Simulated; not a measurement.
# Does disorder add resistance in series? Ru(0001) layers with 75 % Cu

Two lengths of the disordered region are known. What area resistance does the third give?

**Method.** Plane waves with PAW datasets at their recommended cutoffs (420 eV for most), Fermi-Dirac smearing; ballistic transmission by layer matching. The area resistance is RA = A (h/2e²)(1/T − 1/N), with T the zone-mean transmission per spin and N the lead's channels, both averaged over a few energies near the Fermi level; for magnets each spin is taken apart, with h/e², and the two conduct in parallel. Lateral cell 2x2, PBE, a fresh random draw for each length.

Results; the value marked ? is to be predicted:

| length (Å) | channels N | RA (fΩ m²) |
| --- | --- | --- |
| 4.28 | 5.440 | 1.11 |
| 12.8 | 5.460 | 2.91 |
| 21.4 | 5.480 | ? |

Worked fit:

Ohm's law makes RA linear in the length: the slope is (2.91 − 1.11)/(12.8 − 4.28) = 0.210 fΩ m² per Å, or 210 µΩ cm. Then 2.91 + 0.210 × 8.56. Predicted: 4.71 fΩ m².

Check against the run:

4.18 fΩ m², so the prediction is 13 % too high. The three lengths together give 179 µΩ cm. The two increments are 1.8 and 1.3 fΩ m²; with one draw for each length, their difference can't be told from scatter.

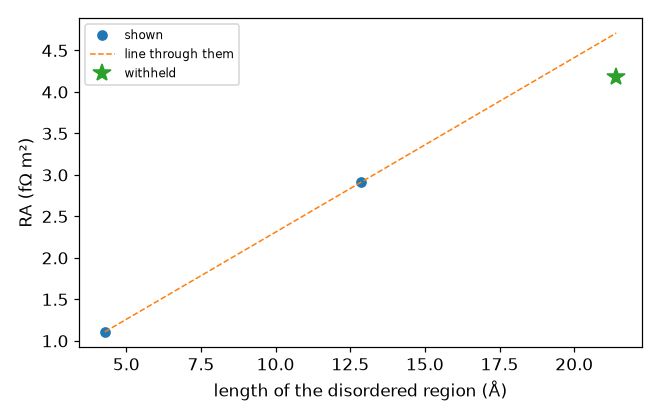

Area resistance against length.

**Limits.** The scatterers repeat sideways with the small cell. The slope is a raw one; a model of isotropic scattering puts it 1.00 times the bulk value over these lengths. Atoms sit unrelaxed on the host's lattice, and the pair may not mix at random in practice.

Measured cost of this study's runs, whether or not they are used above (SCF and transmission, PBE, k-mesh 5×5×1, cutoff 420 eV), all on 4 threads of Intel Xeon Platinum 8375C at 2.90GHz (Ice Lake), shared host:

| formula | atoms | wall time |
| --- | --- | --- |
| CuRu7 | 48 | 2.8 min |
| Cu9Ru23 | 64 | 9.9 min |
| Cu3Ru5 | 80 | 17 min |
